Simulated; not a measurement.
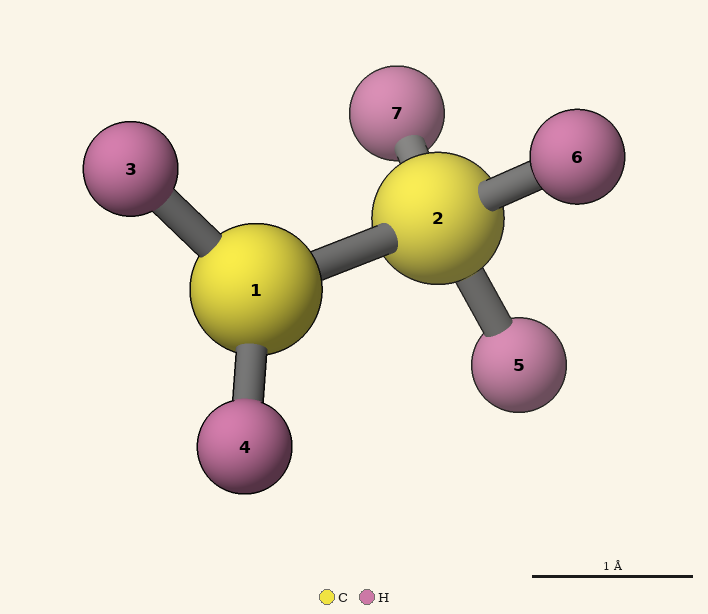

Source: calculation with the program.

The atoms are numbered. Charge 0, doublet. Geometry: atoms displaced at random (about 0.05 Å) from a stationary point of GFN2-xTB.

Q: How are the neighbours of atom 1 arranged?

A: C1 has 3 neighbours (C2 at 1.47, H3 at 1.12, H4 at 1.06 Å); the arrangement is trigonal planar.

Q: How are the neighbours of atom 2 arranged?

A: C2 has 4 neighbours (C1 at 1.47, H5 at 1.12, H6 at 1.13, H7 at 0.91 Å); the arrangement is tetrahedral.

Run time: the CCSD(T)/def2-TZVPP run behind this (7 atoms in its input) needed 63 s (wall time) on 4 threads (processor not recorded). The program was a development build.
